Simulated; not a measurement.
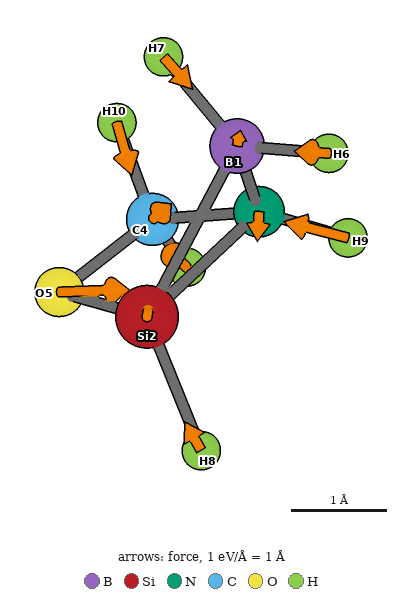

Starting geometry of CH$_{6}$BNOSi with the computed forces as orange arrows. A ball-and-stick model, seen from a free direction.

The start comes from PBE-D4/def2-SVP.

All numbers below come from an electronic-structure code, RKS PBE0-D4/def2-TZVP.

Input
```yaml
crystal:
  periodic: [false, false, false]
  atoms:
    - {symbol: B, position_ang: [-1.442318, 0.126130, 0.230285]}
    - {symbol: Si, position_ang: [-0.171589, -1.450895, -0.040038]}
    - {symbol: N, position_ang: [0.047085, 0.446852, 0.497803]}
    - {symbol: C, position_ang: [0.998954, 0.511217, -0.647938]}
    - {symbol: O, position_ang: [0.969747, -0.790723, -1.191249]}
    - {symbol: H, position_ang: [-2.092979, 0.019015, 1.253705]}
    - {symbol: H, position_ang: [-1.913949, 0.531839, -0.816749]}
    - {symbol: H, position_ang: [0.613836, -2.263078, 0.979068]}
    - {symbol: H, position_ang: [0.373048, 0.758818, 1.417000]}
    - {symbol: H, position_ang: [0.669732, 1.274446, -1.391029]}
    - {symbol: H, position_ang: [2.013834, 0.779479, -0.270258]}
basis:
  gaussian: {orbitals: def2-TZVP}
hamiltonian: {xc: pbe0, dispersion: d4}
relax: {f_tol: 0.005, max_steps: 150}
```

Run as
```bash
dft run in.yaml --threads 4 --pin off --events-out ev --progress --plain --max-ram 10444MiB
```

### What follows when this structure is relaxed?

It isn't relaxed: the largest force vector, on Si2, is 1.08 eV/Å. The final displacements follow the starting forces only in part (cosine between the two patterns 0.35). After 10 accepted moves (12 points after the start) the energy has fallen by 2.30 kcal/mol. Largest force component: 0.8 eV/Å at the start, 0.0024 eV/Å at the end. The line search rejected the trial steps at points 6, 10 of the run, counted from 0. The atom that moves furthest after the best rigid fit is H8 (0.16 Å). Largest moves by element: H 0.16 Å, Si 0.10 Å, O 0.08 Å, B 0.05 Å, N 0.04 Å, C 0.02 Å. Some distances before and after: Si2–N3 1.985 → 1.885 Å, B1–Si2 2.043 → 1.975 Å, Si2–O5 1.750 → 1.695 Å, B1–N3 1.547 → 1.588 Å. Bond angles that change, for instance: N3–Si2–H8 105.8° → 115.5°, Si2–N3–H9 124.7° → 132.9°, Si2–B1–H7 112.6° → 118.8°.

A run of the PBE0-D4/def2-TZVP relaxation behind this (11 atoms in its input) needed 37 s of wall time on 4 threads of Arm Neoverse V2. The host was shared, and the program was a development build.
